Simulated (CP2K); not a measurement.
# TiNH2Cl3 (SMILES [NH2][Ti]([Cl])([Cl])[Cl]): PBE/TZV2P-MOLOPT-PBE-GTH (core potential)

What is the energy change on altering one bond length of TiNH2Cl3 at PBE/TZV2P-MOLOPT-PBE-GTH (core potential)? 

The calculation is run with CP2K 2026.2.

1 further run of the same task is left out (set aside as unsound or not needed). Runs told in other sessions of the task aren't counted.

### 1 The system as given

The species is TiNH2Cl3 (7 atoms), meant as a singlet with charge 0. SMILES: `[NH2][Ti]([Cl])([Cl])[Cl]`. The shape is that of a PBE0-D4/def2-TZVP optimisation.

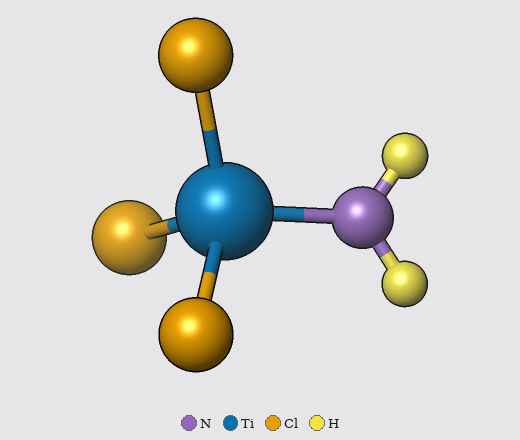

Viewed from a chosen angle; nitrogen purple, titanium blue, chlorine amber, hydrogen yellow.

### 2 A single-point energy at PBE/TZV2P-MOLOPT-PBE-GTH (core potential)

molecule.inp reads:

```
&FORCE_EVAL
  METHOD QUICKSTEP
  &DFT
    BASIS_SET_FILE_NAME BASIS_MOLOPT_UZH
    POTENTIAL_FILE_NAME POTENTIAL_UZH
    &QS
      METHOD GPW
      EPS_DEFAULT 1.0E-10
    &END QS
    ! real-space grids
    &MGRID
      CUTOFF 400
      REL_CUTOFF 50
      NGRIDS 4
    &END MGRID
    ! no periodic images
    &POISSON
      PERIODIC NONE
      POISSON_SOLVER MULTIPOLE
    &END POISSON
    ! SCF settings
    &SCF
      SCF_GUESS ATOMIC
      EPS_SCF 1.0E-06
      MAX_SCF 30
      &OT
        MINIMIZER DIIS
        PRECONDITIONER FULL_ALL
      &END OT
      &OUTER_SCF
        EPS_SCF 1.0E-06
        MAX_SCF 10
      &END OUTER_SCF
    &END SCF
    ! functional
    &XC
      &XC_FUNCTIONAL PBE
      &END XC_FUNCTIONAL
    &END XC
    ! extra output
    &PRINT
      &MOMENTS
        PERIODIC F
        REFERENCE COM
        MAX_MOMENT 1
      &END MOMENTS
      &MO_CUBES
        NLUMO 3
        NHOMO -1
        WRITE_CUBE F
      &END MO_CUBES
      &HIRSHFELD OFF
      &END HIRSHFELD
    &END PRINT
  &END DFT
  &SUBSYS
    ! vacuum box
    &CELL
      ABC 10.1 10 10.5
      PERIODIC NONE
    &END CELL
    &COORD
      N     -0.676400     0.479600     0.813100
      Ti     0.416000    -0.273300    -0.459100
      Cl     1.922500    -1.442100     0.599700
      Cl    -0.771400    -1.594700    -1.742800
      Cl     1.232300     1.358700    -1.654500
      H     -1.200200     1.334700     0.679200
      H     -0.861700     0.068900     1.718900
    &END COORD
    &TOPOLOGY
      &CENTER_COORDINATES
      &END CENTER_COORDINATES
    &END TOPOLOGY
    &KIND N
      BASIS_SET TZV2P-MOLOPT-PBE-GTH-q5
      POTENTIAL GTH-PBE-q5
    &END KIND
    &KIND Ti
      BASIS_SET TZV2P-MOLOPT-PBE-GTH-q12
      POTENTIAL GTH-PBE-q12
    &END KIND
    &KIND Cl
      BASIS_SET TZV2P-MOLOPT-PBE-GTH-q7
      POTENTIAL GTH-PBE-q7
    &END KIND
    &KIND H
      BASIS_SET TZV2P-MOLOPT-PBE-GTH-q1
      POTENTIAL GTH-PBE-q1
    &END KIND
  &END SUBSYS
&END FORCE_EVAL

&GLOBAL
  PROJECT_NAME molecule
  RUN_TYPE ENERGY
  PRINT_LEVEL MEDIUM
&END GLOBAL
```

Launch:

```console
OMP_NUM_THREADS=1 cp2k.psmp -i molecule.inp -o molecule.out
```

What it wrote:

```text
CP2K| version string:                                       CP2K version 2026.2
[...]
 GLOBAL| Method name                                                        CP2K
[...]
 GLOBAL| Run type                                                         ENERGY
[...]
 DFT| Spin restricted Kohn-Sham (RKS) calculation                            RKS
 DFT| Multiplicity                                                             1
[...]
 DFT| Charge                                                                   0
[...]
 FUNCTIONAL| PBE:
 QS| Method:                                                                 GPW
[...]
 QS| Density cutoff [a.u.]:                                                200.0
[...]
 QS| Relative density cutoff [a.u.]:                                        25.0
[...]
                             - Atoms:                                          7
[...]
                             - Spherical basis functions:                    186
[...]
 Number of electrons:                                                         40
[...]
     1 OT DIIS     0.15E+00    1.2     0.10897414      -111.1866083245 -1.11E+02
[...]
     4 OT DIIS     0.15E+00    1.3     0.00000011      -114.3579143433 -1.65E-10
  *** SCF run converged in     4 steps ***
[...]
  Overlap energy of the core charge distribution:               0.00000019791163
  Self energy of the core charge distribution:               -235.39124513662995
  Core Hamiltonian energy:                                     58.46052049957979
  Hartree energy:                                              81.85582161173622
  Exchange-correlation energy:                                -19.28301151589367
  Total energy:                                              -114.35791434329599
[...]
                     Mulliken Population Analysis
 #  Atom  Element  Kind  Atomic population                           Net charge
       1     N        1          5.311669                             -0.311669
       2     Ti       2         10.861474                              1.138526
       3     Cl       3          7.341699                             -0.341699
       4     Cl       3          7.358384                             -0.358384
       5     Cl       3          7.341369                             -0.341369
       6     H        4          0.892773                              0.107227
       7     H        4          0.892632                              0.107368
 # Total charge                             40.000000                 -0.000000
[...]
  Dipole moment [Debye]
    X= -0.1535717E+01 Y=  0.1336651E+01 Z=  0.2146588E+01  Total=      2.9585307
[...]
 WARNING : did not converge in ot_eigensolver
 number of iterations          299  exceeded maximum
 current gradient / target gradient   2.9184668461992863E-004  /    1.0000000000000001E-005
[...]
 HOMO - LUMO gap [eV] :    3.095512
 ENERGY| Total FORCE_EVAL ( QS ) energy [hartree]           -114.357914343295988
[...]
```

Run time: 46 s. Hardware: 1 thread of Arm Neoverse V1, shared host; peak memory 0.82 GiB.

### 3 The distorted shape

gas.inp reads:

```
&GLOBAL
  PROJECT gas
  RUN_TYPE ENERGY
  PRINT_LEVEL MEDIUM
&END

&FORCE_EVAL
  METHOD QS
  &DFT
    BASIS_SET_FILE_NAME BASIS_MOLOPT_UZH
    POTENTIAL_FILE_NAME POTENTIAL_UZH
    &QS
      METHOD GPW
      EPS_DEFAULT 1.0E-10
    &END
    ! real-space grids
    &MGRID
      CUTOFF 400
      REL_CUTOFF 50
      NGRIDS 4
    &END
    &POISSON
      PERIODIC NONE
      POISSON_SOLVER MULTIPOLE
    &END
    ! SCF settings
    &SCF
      SCF_GUESS ATOMIC
      EPS_SCF 1.0E-06
      MAX_SCF 50
      &OT
        MINIMIZER DIIS
        PRECONDITIONER FULL_SINGLE_INVERSE
      &END
      &OUTER_SCF
        EPS_SCF 1.0E-06
        MAX_SCF 10
      &END
    &END
    ! exchange and correlation
    &XC
      &XC_FUNCTIONAL PBE
      &END
    &END
    ! extra output
    &PRINT
      &MOMENTS
        PERIODIC F
        REFERENCE COM
        MAX_MOMENT 1
      &END
      &MO_CUBES
        NLUMO 1
        NHOMO -1
        WRITE_CUBE F
      &END
      &HIRSHFELD OFF
      &END
    &END
  &END
  ! structure
  &SUBSYS
    &CELL
      ABC 10.1 10.2 10.6
      PERIODIC NONE
    &END
    &COORD
      N     -0.798855     0.234781     0.992424
      Ti     0.293545    -0.518119    -0.279776
      Cl     1.800045    -1.686919     0.779024
      Cl    -0.893855    -1.839519    -1.563476
      Cl     1.232300     1.358700    -1.654500
      H     -1.322655     1.089881     0.858524
      H     -0.984155    -0.175919     1.898224
    &END
    &TOPOLOGY
      &CENTER_COORDINATES
      &END
    &END
    &KIND N
      BASIS_SET TZV2P-MOLOPT-PBE-GTH-q5
      POTENTIAL GTH-PBE-q5
    &END
    &KIND Ti
      BASIS_SET TZV2P-MOLOPT-PBE-GTH-q12
      POTENTIAL GTH-PBE-q12
    &END
    &KIND Cl
      BASIS_SET TZV2P-MOLOPT-PBE-GTH-q7
      POTENTIAL GTH-PBE-q7
    &END
    &KIND H
      BASIS_SET TZV2P-MOLOPT-PBE-GTH-q1
      POTENTIAL GTH-PBE-q1
    &END
  &END
&END
```

Launch:

```console
OMP_NUM_THREADS=1 cp2k.psmp gas.inp > gas.out
```

What it wrote:

```text
CP2K| version string:                                       CP2K version 2026.2
[...]
 GLOBAL| Method name                                                        CP2K
[...]
 GLOBAL| Run type                                                         ENERGY
[...]
 DFT| Spin restricted Kohn-Sham (RKS) calculation                            RKS
 DFT| Multiplicity                                                             1
[...]
 DFT| Charge                                                                   0
[...]
 FUNCTIONAL| PBE:
 QS| Method:                                                                 GPW
[...]
 QS| Density cutoff [a.u.]:                                                200.0
[...]
 QS| Relative density cutoff [a.u.]:                                        25.0
[...]
                             - Atoms:                                          7
[...]
                             - Spherical basis functions:                    186
[...]
 Number of electrons:                                                         40
[...]
     1 OT DIIS     0.80E-01    1.2     0.11225155      -110.9475443960 -1.11E+02
[...]
    10 OT DIIS     0.80E-01    1.3     0.00000086      -114.3415330806 -1.16E-10
  *** SCF run converged in    10 steps ***
[...]
  Overlap energy of the core charge distribution:               0.00000019790800
  Self energy of the core charge distribution:               -235.39124513662995
  Core Hamiltonian energy:                                     58.26503446419946
  Hartree energy:                                              82.00380838683904
  Exchange-correlation energy:                                -19.21913099289329
  Total energy:                                              -114.34153308057674
[...]
                     Mulliken Population Analysis
 #  Atom  Element  Kind  Atomic population                           Net charge
       1     N        1          5.318840                             -0.318840
       2     Ti       2         10.869477                              1.130523
       3     Cl       3          7.314399                             -0.314399
       4     Cl       3          7.331841                             -0.331841
       5     Cl       3          7.393139                             -0.393139
       6     H        4          0.885763                              0.114237
       7     H        4          0.886541                              0.113459
 # Total charge                             40.000000                  0.000000
[...]
  Dipole moment [Debye]
    X= -0.2201299E+01 Y= -0.4515324E-01 Z=  0.3111758E+01  Total=      3.8119278
[...]
 HOMO - LUMO gap [eV] :    2.758050
 ENERGY| Total FORCE_EVAL ( QS ) energy [hartree]           -114.341533080576738
[...]
```

Wall time 77 s (1 thread of Arm Neoverse V1, shared host); peak memory 0.82 GiB.

### 4 Results

Level: PBE/TZV2P-MOLOPT-PBE-GTH (core potential).

| quantity | value |
| --- | --- |
| first shape: total energy | -114.35791 Eh |
| first shape: dipole moment | 2.96 D |
| first shape: HOMO energy | -7.08 eV |
| first shape: LUMO energy | -3.99 eV |
| first shape: HOMO–LUMO gap | 3.10 eV |
| distorted shape: total energy | -114.34153 Eh |
| distorted shape: dipole moment | 3.81 D |
| distorted shape: HOMO energy | -7.22 eV |
| distorted shape: LUMO energy | -4.46 eV |
| distorted shape: HOMO–LUMO gap | 2.76 eV |
| energy change with the Ti2–Cl5 bond stretched from 2.181 to 2.509 Å | 0.446 eV |

**Reading.** With the Ti2–Cl5 bond stretched from 2.181 to 2.509 Å the energy rises by 0.45 eV (43.0 kJ/mol). The first shape isn't relaxed at this level, so the change isn't measured from a minimum.
